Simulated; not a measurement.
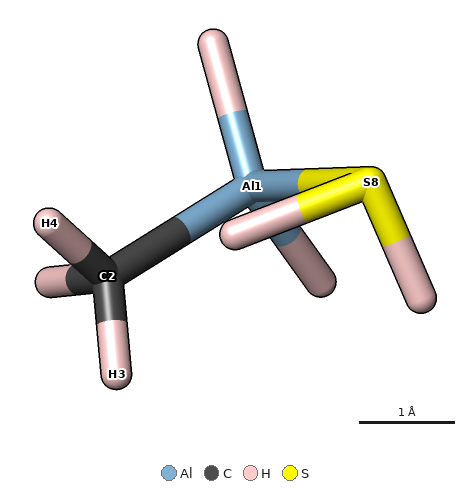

Figure 1. The starting structure (stick view, seen at a tilt; atoms are numbered from 1 in the order of the input). Sticks mark near contacts. Bond lengths as drawn: Al–C 2.08 Å, Al–H 1.59 Å, Al–S 2.44 Å, C–H 1.10 to 1.11 Å and H–S 1.35 to 1.57 Å.

**Molecular dynamics, with input and output: CH7AlS (part 1 of 3)**

System: CH7AlS.
Method: RKS r2SCAN-D4/6-31G*.

It belongs to a series of runs on one base structure; here: dynamics from the highest image of the converged band. Figures and captions count atoms from 1; the log counts them from 0 in places.

## Output
```
Engine: dft, aarch64-unknown-linux-gnu
Functional definition: r2SCAN
  parameter k0 = 0.174
  parameter k1 = 0.065
  parameter a1 = 4.9479
  exchange = r2scan_x(k0 = k0, k1 = k1, a1 = a1)
  correlation = r2scan_c
905 factors; their error is unknown
mean field evaluation 1: about -18574.4937 eV, gradient 4.5e1 eV
mean field evaluation 2: about -18568.9209 eV, gradient 5.9e1 eV
mean field evaluation 4: about -18579.3718 eV, gradient 3.0e0 eV
mean field evaluation 8: about -18579.3631 eV, gradient 4.5e-2 eV
mean field -18579.36313672 eV, -682.7790017297 hartree, gradient 7.7e-5 eV, S^2 0.000000; 0 other end points of the search recorded, 0 dependent functions left out
the calculation of the forces begins
reference -18579.36314937 eV, -682.7790021947 hartree; 21, 21 occupied and 46, 46 virtual orbitals, 905 factors
md step     0: t =     0.00 fs  T =   300.0 K  F+E_penalty+E_count = -18579.40784584 eV  E_kin = 0.310224 eV  conserved = -18579.09762184 eV  (24 SCF iters)
these checks for a lower state are left out or cut short: starts, cluster_reference, orbital_swaps, neighbouring_geometries, increment
905 factors; their error is unknown
mean field evaluation 16: about -18579.3931 eV, gradient 3.6e-3 eV
mean field -18579.35330666 eV, -682.7786404817 hartree, gradient 2.1e-5 eV, S^2 0.000000; 0 other end points of the search recorded, 0 dependent functions left out
the calculation of the forces begins
reference -18579.35331929 eV, -682.7786409460 hartree; 21, 21 occupied and 46, 46 virtual orbitals, 905 factors
md step     1: t =     0.50 fs  T =   290.7 K  F+E_penalty+E_count = -18579.39802763 eV  E_kin = 0.300584 eV  conserved = -18579.09744385 eV  (28 SCF iters)
[... from here on the SCF iterations and repeated set-up lines of each step are left out, up to the last step ...]
md step     2: t =     1.00 fs  T =   265.5 K  F+E_penalty+E_count = -18579.37155198 eV  E_kin = 0.274595 eV  conserved = -18579.09695661 eV  (29 SCF iters)
md step     3: t =     1.50 fs  T =   231.8 K  F+E_penalty+E_count = -18579.33604376 eV  E_kin = 0.239738 eV  conserved = -18579.09630578 eV  (29 SCF iters)
md step     4: t =     2.00 fs  T =   199.1 K  F+E_penalty+E_count = -18579.30164307 eV  E_kin = 0.205933 eV  conserved = -18579.09570972 eV  (29 SCF iters)
md step     5: t =     2.50 fs  T =   176.2 K  F+E_penalty+E_count = -18579.27762201 eV  E_kin = 0.182246 eV  conserved = -18579.09537639 eV  (28 SCF iters)
md step     6: t =     3.00 fs  T =   168.1 K  F+E_penalty+E_count = -18579.26919849 eV  E_kin = 0.173794 eV  conserved = -18579.09540488 eV  (29 SCF iters)
md step     7: t =     3.50 fs  T =   174.3 K  F+E_penalty+E_count = -18579.27600777 eV  E_kin = 0.180268 eV  conserved = -18579.09573948 eV  (28 SCF iters)
md step     8: t =     4.00 fs  T =   190.2 K  F+E_penalty+E_count = -18579.29290671 eV  E_kin = 0.196694 eV  conserved = -18579.09621309 eV  (29 SCF iters)
md step     9: t =     4.50 fs  T =   208.7 K  F+E_penalty+E_count = -18579.31248679 eV  E_kin = 0.215842 eV  conserved = -18579.09664456 eV  (29 SCF iters)
md step    10: t =     5.00 fs  T =   223.4 K  F+E_penalty+E_count = -18579.32787944 eV  E_kin = 0.230966 eV  conserved = -18579.09691357 eV  (29 SCF iters)
md step    11: t =     5.50 fs  T =   229.9 K  F+E_penalty+E_count = -18579.33468706 eV  E_kin = 0.237704 eV  conserved = -18579.09698338 eV  (28 SCF iters)
md step    12: t =     6.00 fs  T =   227.1 K  F+E_penalty+E_count = -18579.33166904 eV  E_kin = 0.234793 eV  conserved = -18579.09687593 eV  (28 SCF iters)
md step    13: t =     6.50 fs  T =   216.5 K  F+E_penalty+E_count = -18579.32047775 eV  E_kin = 0.223837 eV  conserved = -18579.09664042 eV  (28 SCF iters)
md step    14: t =     7.00 fs  T =   201.7 K  F+E_penalty+E_count = -18579.30490154 eV  E_kin = 0.208568 eV  conserved = -18579.09633382 eV  (28 SCF iters)
md step    15: t =     7.50 fs  T =   187.5 K  F+E_penalty+E_count = -18579.28992062 eV  E_kin = 0.193902 eV  conserved = -18579.09601844 eV  (28 SCF iters)
md step    16: t =     8.00 fs  T =   178.8 K  F+E_penalty+E_count = -18579.28066421 eV  E_kin = 0.184903 eV  conserved = -18579.09576134 eV  (28 SCF iters)
md step    17: t =     8.50 fs  T =   179.5 K  F+E_penalty+E_count = -18579.28128583 eV  E_kin = 0.185652 eV  conserved = -18579.09563402 eV  (26 SCF iters)
md step    18: t =     9.00 fs  T =   191.6 K  F+E_penalty+E_count = -18579.29382434 eV  E_kin = 0.198129 eV  conserved = -18579.09569528 eV  (28 SCF iters)
md step    19: t =     9.50 fs  T =   214.0 K  F+E_penalty+E_count = -18579.31730915 eV  E_kin = 0.221344 eV  conserved = -18579.09596499 eV  (28 SCF iters)
md step    20: t =    10.00 fs  T =   242.9 K  F+E_penalty+E_count = -18579.34752300 eV  E_kin = 0.251131 eV  conserved = -18579.09639213 eV  (28 SCF iters)
md step    21: t =    10.50 fs  T =   271.7 K  F+E_penalty+E_count = -18579.37784188 eV  E_kin = 0.280988 eV  conserved = -18579.09685378 eV  (28 SCF iters)
md step    22: t =    11.00 fs  T =   294.0 K  F+E_penalty+E_count = -18579.40118489 eV  E_kin = 0.304002 eV  conserved = -18579.09718339 eV  (28 SCF iters)
md step    23: t =    11.50 fs  T =   304.9 K  F+E_penalty+E_count = -18579.41255939 eV  E_kin = 0.315318 eV  conserved = -18579.09724138 eV  (28 SCF iters)
md step    24: t =    12.00 fs  T =   303.8 K  F+E_penalty+E_count = -18579.41116165 eV  E_kin = 0.314176 eV  conserved = -18579.09698539 eV  (29 SCF iters)
md step    25: t =    12.50 fs  T =   294.4 K  F+E_penalty+E_count = -18579.40096851 eV  E_kin = 0.304460 eV  conserved = -18579.09650838 eV  (28 SCF iters)
md step    26: t =    13.00 fs  T =   283.6 K  F+E_penalty+E_count = -18579.38928265 eV  E_kin = 0.293272 eV  conserved = -18579.09601050 eV  (28 SCF iters)
md step    27: t =    13.50 fs  T =   278.5 K  F+E_penalty+E_count = -18579.38367848 eV  E_kin = 0.287972 eV  conserved = -18579.09570608 eV  (28 SCF iters)
md step    28: t =    14.00 fs  T =   283.4 K  F+E_penalty+E_count = -18579.38877281 eV  E_kin = 0.293065 eV  conserved = -18579.09570797 eV  (27 SCF iters)
md step    29: t =    14.50 fs  T =   298.4 K  F+E_penalty+E_count = -18579.40451870 eV  E_kin = 0.308548 eV  conserved = -18579.09597084 eV  (29 SCF iters)
md step    30: t =    15.00 fs  T =   319.6 K  F+E_penalty+E_count = -18579.42685517 eV  E_kin = 0.330521 eV  conserved = -18579.09633453 eV  (28 SCF iters)
md step    31: t =    15.50 fs  T =   341.8 K  F+E_penalty+E_count = -18579.45010702 eV  E_kin = 0.353482 eV  conserved = -18579.09662507 eV  (28 SCF iters)
md step    32: t =    16.00 fs  T =   360.6 K  F+E_penalty+E_count = -18579.46965106 eV  E_kin = 0.372913 eV  conserved = -18579.09673766 eV  (29 SCF iters)
md step    33: t =    16.50 fs  T =   374.2 K  F+E_penalty+E_count = -18579.48358421 eV  E_kin = 0.386923 eV  conserved = -18579.09666082 eV  (28 SCF iters)
md step    34: t =    17.00 fs  T =   383.4 K  F+E_penalty+E_count = -18579.49297313 eV  E_kin = 0.396518 eV  conserved = -18579.09645553 eV  (27 SCF iters)
md step    35: t =    17.50 fs  T =   391.4 K  F+E_penalty+E_count = -18579.50096441 eV  E_kin = 0.404748 eV  conserved = -18579.09621667 eV  (26 SCF iters)
md step    36: t =    18.00 fs  T =   401.6 K  F+E_penalty+E_count = -18579.51132888 eV  E_kin = 0.415293 eV  conserved = -18579.09603627 eV  (27 SCF iters)
md step    37: t =    18.50 fs  T =   416.8 K  F+E_penalty+E_count = -18579.52701693 eV  E_kin = 0.431042 eV  conserved = -18579.09597517 eV  (27 SCF iters)
md step    38: t =    19.00 fs  T =   438.2 K  F+E_penalty+E_count = -18579.54917016 eV  E_kin = 0.453119 eV  conserved = -18579.09605155 eV  (28 SCF iters)
md step    39: t =    19.50 fs  T =   464.8 K  F+E_penalty+E_count = -18579.57683151 eV  E_kin = 0.480601 eV  conserved = -18579.09623035 eV  (27 SCF iters)
md step    40: t =    20.00 fs  T =   494.2 K  F+E_penalty+E_count = -18579.60744788 eV  E_kin = 0.511006 eV  conserved = -18579.09644159 eV  (27 SCF iters)
md step    41: t =    20.50 fs  T =   523.4 K  F+E_penalty+E_count = -18579.63787836 eV  E_kin = 0.541249 eV  conserved = -18579.09662954 eV  (28 SCF iters)
md step    42: t =    21.00 fs  T =   549.8 K  F+E_penalty+E_count = -18579.66530083 eV  E_kin = 0.568539 eV  conserved = -18579.09676146 eV  (28 SCF iters)
md step    43: t =    21.50 fs  T =   571.5 K  F+E_penalty+E_count = -18579.68778509 eV  E_kin = 0.590970 eV  conserved = -18579.09681467 eV  (27 SCF iters)
md step    44: t =    22.00 fs  T =   587.8 K  F+E_penalty+E_count = -18579.70458160 eV  E_kin = 0.607781 eV  conserved = -18579.09680036 eV  (26 SCF iters)
md step    45: t =    22.50 fs  T =   598.9 K  F+E_penalty+E_count = -18579.71606885 eV  E_kin = 0.619353 eV  conserved = -18579.09671542 eV  (27 SCF iters)
md step    46: t =    23.00 fs  T =   606.6 K  F+E_penalty+E_count = -18579.72377819 eV  E_kin = 0.627225 eV  conserved = -18579.09655286 eV  (28 SCF iters)
md step    47: t =    23.50 fs  T =   613.1 K  F+E_penalty+E_count = -18579.73035929 eV  E_kin = 0.634005 eV  conserved = -18579.09635424 eV  (27 SCF iters)
md step    48: t =    24.00 fs  T =   621.5 K  F+E_penalty+E_count = -18579.73888407 eV  E_kin = 0.642676 eV  conserved = -18579.09620854 eV  (27 SCF iters)
md step    49: t =    24.50 fs  T =   633.7 K  F+E_penalty+E_count = -18579.75146278 eV  E_kin = 0.655246 eV  conserved = -18579.09621691 eV  (27 SCF iters)
md step    50: t =    25.00 fs  T =   649.2 K  F+E_penalty+E_count = -18579.76777722 eV  E_kin = 0.671366 eV  conserved = -18579.09641158 eV  (27 SCF iters)
md step    51: t =    25.50 fs  T =   665.3 K  F+E_penalty+E_count = -18579.78465391 eV  E_kin = 0.687937 eV  conserved = -18579.09671667 eV  (28 SCF iters)
md step    52: t =    26.00 fs  T =   677.1 K  F+E_penalty+E_count = -18579.79720160 eV  E_kin = 0.700204 eV  conserved = -18579.09699742 eV  (28 SCF iters)
md step    53: t =    26.50 fs  T =   680.6 K  F+E_penalty+E_count = -18579.80091532 eV  E_kin = 0.703793 eV  conserved = -18579.09712225 eV  (28 SCF iters)
md step    54: t =    27.00 fs  T =   673.7 K  F+E_penalty+E_count = -18579.79368122 eV  E_kin = 0.696646 eV  conserved = -18579.09703554 eV  (27 SCF iters)
md step    55: t =    27.50 fs  T =   657.5 K  F+E_penalty+E_count = -18579.77669387 eV  E_kin = 0.679931 eV  conserved = -18579.09676238 eV  (28 SCF iters)
md step    56: t =    28.00 fs  T =   636.0 K  F+E_penalty+E_count = -18579.75410158 eV  E_kin = 0.657713 eV  conserved = -18579.09638846 eV  (27 SCF iters)
md step    57: t =    28.50 fs  T =   614.7 K  F+E_penalty+E_count = -18579.73169308 eV  E_kin = 0.635668 eV  conserved = -18579.09602482 eV  (27 SCF iters)
md step    58: t =    29.00 fs  T =   599.0 K  F+E_penalty+E_count = -18579.71515016 eV  E_kin = 0.619373 eV  conserved = -18579.09577673 eV  (27 SCF iters)
md step    59: t =    29.50 fs  T =   592.5 K  F+E_penalty+E_count = -18579.70837320 eV  E_kin = 0.612654 eV  conserved = -18579.09571895 eV  (27 SCF iters)
md step    60: t =    30.00 fs  T =   596.1 K  F+E_penalty+E_count = -18579.71230158 eV  E_kin = 0.616428 eV  conserved = -18579.09587386 eV  (27 SCF iters)
md step    61: t =    30.50 fs  T =   607.6 K  F+E_penalty+E_count = -18579.72454970 eV  E_kin = 0.628342 eV  conserved = -18579.09620793 eV  (27 SCF iters)
md step    62: t =    31.00 fs  T =   622.1 K  F+E_penalty+E_count = -18579.73995057 eV  E_kin = 0.643314 eV  conserved = -18579.09663684 eV  (28 SCF iters)
md step    63: t =    31.50 fs  T =   633.3 K  F+E_penalty+E_count = -18579.75189234 eV  E_kin = 0.654846 eV  conserved = -18579.09704645 eV  (28 SCF iters)
md step    64: t =    32.00 fs  T =   635.2 K  F+E_penalty+E_count = -18579.75413405 eV  E_kin = 0.656819 eV  conserved = -18579.09731542 eV  (28 SCF iters)
md step    65: t =    32.50 fs  T =   624.1 K  F+E_penalty+E_count = -18579.74271120 eV  E_kin = 0.645367 eV  conserved = -18579.09734422 eV  (28 SCF iters)
md step    66: t =    33.00 fs  T =   599.9 K  F+E_penalty+E_count = -18579.71746795 eV  E_kin = 0.620380 eV  conserved = -18579.09708821 eV  (27 SCF iters)
md step    67: t =    33.50 fs  T =   566.8 K  F+E_penalty+E_count = -18579.68268254 eV  E_kin = 0.586091 eV  conserved = -18579.09659199 eV  (28 SCF iters)
md step    68: t =    34.00 fs  T =   532.1 K  F+E_penalty+E_count = -18579.64628028 eV  E_kin = 0.550275 eV  conserved = -18579.09600482 eV  (28 SCF iters)
md step    69: t =    34.50 fs  T =   504.7 K  F+E_penalty+E_count = -18579.61746735 eV  E_kin = 0.521925 eV  conserved = -18579.09554245 eV  (27 SCF iters)
md step    70: t =    35.00 fs  T =   491.2 K  F+E_penalty+E_count = -18579.60337100 eV  E_kin = 0.507968 eV  conserved = -18579.09540305 eV  (26 SCF iters)
md step    71: t =    35.50 fs  T =   493.5 K  F+E_penalty+E_count = -18579.60602950 eV  E_kin = 0.510368 eV  conserved = -18579.09566153 eV  (26 SCF iters)
md step    72: t =    36.00 fs  T =   507.8 K  F+E_penalty+E_count = -18579.62129502 eV  E_kin = 0.525080 eV  conserved = -18579.09621517 eV  (27 SCF iters)
md step    73: t =    36.50 fs  T =   525.7 K  F+E_penalty+E_count = -18579.64040036 eV  E_kin = 0.543566 eV  conserved = -18579.09683436 eV  (27 SCF iters)
md step    74: t =    37.00 fs  T =   537.9 K  F+E_penalty+E_count = -18579.65346938 eV  E_kin = 0.556192 eV  conserved = -18579.09727748 eV  (28 SCF iters)
md step    75: t =    37.50 fs  T =   537.5 K  F+E_penalty+E_count = -18579.65325397 eV  E_kin = 0.555856 eV  conserved = -18579.09739756 eV  (29 SCF iters)
md step    76: t =    38.00 fs  T =   522.5 K  F+E_penalty+E_count = -18579.63749048 eV  E_kin = 0.540311 eV  conserved = -18579.09717959 eV  (26 SCF iters)
md step    77: t =    38.50 fs  T =   495.6 K  F+E_penalty+E_count = -18579.60922897 eV  E_kin = 0.512510 eV  conserved = -18579.09671914 eV  (27 SCF iters)
md step    78: t =    39.00 fs  T =   463.5 K  F+E_penalty+E_count = -18579.57541737 eV  E_kin = 0.479246 eV  conserved = -18579.09617103 eV  (28 SCF iters)
md step    79: t =    39.50 fs  T =   434.0 K  F+E_penalty+E_count = -18579.54450164 eV  E_kin = 0.448805 eV  conserved = -18579.09569692 eV  (28 SCF iters)
md step    80: t =    40.00 fs  T =   414.3 K  F+E_penalty+E_count = -18579.52387564 eV  E_kin = 0.428455 eV  conserved = -18579.09542022 eV  (27 SCF iters)
md step    81: t =    40.50 fs  T =   408.6 K  F+E_penalty+E_count = -18579.51790889 eV  E_kin = 0.422512 eV  conserved = -18579.09539656 eV  (28 SCF iters)
md step    82: t =    41.00 fs  T =   417.2 K  F+E_penalty+E_count = -18579.52702559 eV  E_kin = 0.431416 eV  conserved = -18579.09560929 eV  (28 SCF iters)
md step    83: t =    41.50 fs  T =   437.0 K  F+E_penalty+E_count = -18579.54791579 eV  E_kin = 0.451925 eV  conserved = -18579.09599068 eV  (28 SCF iters)
md step    84: t =    42.00 fs  T =   462.4 K  F+E_penalty+E_count = -18579.57458432 eV  E_kin = 0.478135 eV  conserved = -18579.09644933 eV  (28 SCF iters)
md step    85: t =    42.50 fs  T =   486.3 K  F+E_penalty+E_count = -18579.59981342 eV  E_kin = 0.502923 eV  conserved = -18579.09689046 eV  (28 SCF iters)
md step    86: t =    43.00 fs  T =   502.4 K  F+E_penalty+E_count = -18579.61672573 eV  E_kin = 0.519506 eV  conserved = -18579.09721954 eV  (28 SCF iters)
md step    87: t =    43.50 fs  T =   505.7 K  F+E_penalty+E_count = -18579.62032527 eV  E_kin = 0.522977 eV  conserved = -18579.09734799 eV  (28 SCF iters)
md step    88: t =    44.00 fs  T =   494.8 K  F+E_penalty+E_count = -18579.60889520 eV  E_kin = 0.511684 eV  conserved = -18579.09721096 eV  (28 SCF iters)
md step    89: t =    44.50 fs  T =   472.0 K  F+E_penalty+E_count = -18579.58493069 eV  E_kin = 0.488121 eV  conserved = -18579.09680934 eV  (28 SCF iters)
md step    90: t =    45.00 fs  T =   443.7 K  F+E_penalty+E_count = -18579.55501829 eV  E_kin = 0.458776 eV  conserved = -18579.09624250 eV  (28 SCF iters)
md step    91: t =    45.50 fs  T =   418.2 K  F+E_penalty+E_count = -18579.52818281 eV  E_kin = 0.432477 eV  conserved = -18579.09570568 eV  (28 SCF iters)
md step    92: t =    46.00 fs  T =   403.7 K  F+E_penalty+E_count = -18579.51283797 eV  E_kin = 0.417420 eV  conserved = -18579.09541807 eV  (28 SCF iters)
md step    93: t =    46.50 fs  T =   404.2 K  F+E_penalty+E_count = -18579.51344851 eV  E_kin = 0.417938 eV  conserved = -18579.09551046 eV  (28 SCF iters)
md step    94: t =    47.00 fs  T =   418.4 K  F+E_penalty+E_count = -18579.52856470 eV  E_kin = 0.432616 eV  conserved = -18579.09594827 eV  (28 SCF iters)
md step    95: t =    47.50 fs  T =   439.8 K  F+E_penalty+E_count = -18579.55136943 eV  E_kin = 0.454826 eV  conserved = -18579.09654364 eV  (26 SCF iters)
md step    96: t =    48.00 fs  T =   459.8 K  F+E_penalty+E_count = -18579.57252860 eV  E_kin = 0.475472 eV  conserved = -18579.09705683 eV  (28 SCF iters)
```

Time and hardware: the r2SCAN-D4/6-31G* dynamics run behind this (10 atoms in its input) needed 14 min of wall time on one thread of Arm Neoverse V1, with a peak memory of 0.13 GiB. The command was `dft run input.yaml --threads 1 --pin off --max-ram 2048MiB --backend cpu --events-out ev --progress --plain --runs-dir out`. The host was shared with other jobs. The program was a development build.
